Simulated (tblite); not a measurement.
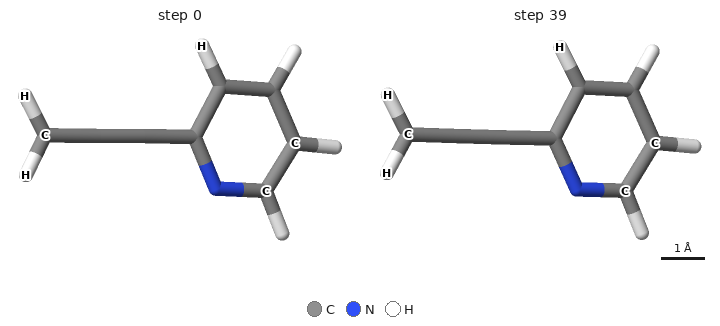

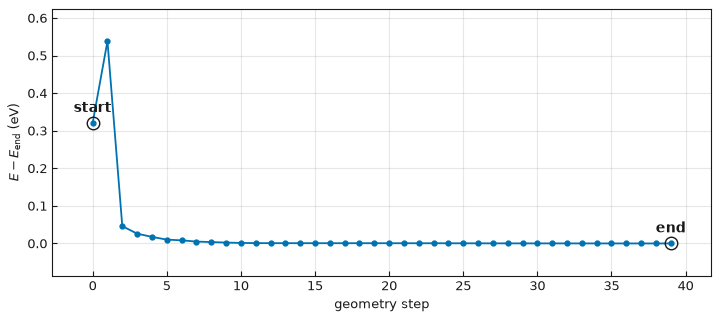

First and last geometry of a relaxation of C₈H₆N (multiplicity 2), with the history of the run. A stick model, seen at a tilt.

Theory: tblite, GFN2-xTB geometry optimisation, gas phase. 

### Read the history and describe the run.

It converged. The largest move after the best rigid fit is that of an H atom, 0.079 Å. Largest moves by element: H 0.079 Å, C 0.077 Å, N 0.035 Å. Near-neighbour distances that change, for instance: C–C 1.428 → 1.335 Å, C–C 1.438 → 1.389 Å, C–C 1.188 → 1.234 Å, C–N 1.350 → 1.312 Å. Among the angles between lasting bonds that change: H–C–H 120.8° → 118.1°, C–C–N 115.5° → 117.9°, C–C–N 124.1° → 121.9°. Over 39 geometry steps the energy falls by 0.320 eV. The run took 0.19 s on 1 thread of Arm Neoverse V2, with other jobs on the host.

```csv
step,"E − E(0), eV"
0,0.0000
1,0.2180
2,-0.2743
3,-0.2943
4,-0.3029
5,-0.3102
6,-0.3121
7,-0.3154
8,-0.3167
9,-0.3180
10,-0.3190
12,-0.3196
13,-0.3196
15,-0.3197
16,-0.3197
18,-0.3197
19,-0.3197
21,-0.3198
22,-0.3198
24,-0.3199
25,-0.3200
27,-0.3201
28,-0.3202
30,-0.3202
31,-0.3202
33,-0.3203
34,-0.3203
36,-0.3203
37,-0.3204
39,-0.3204
```
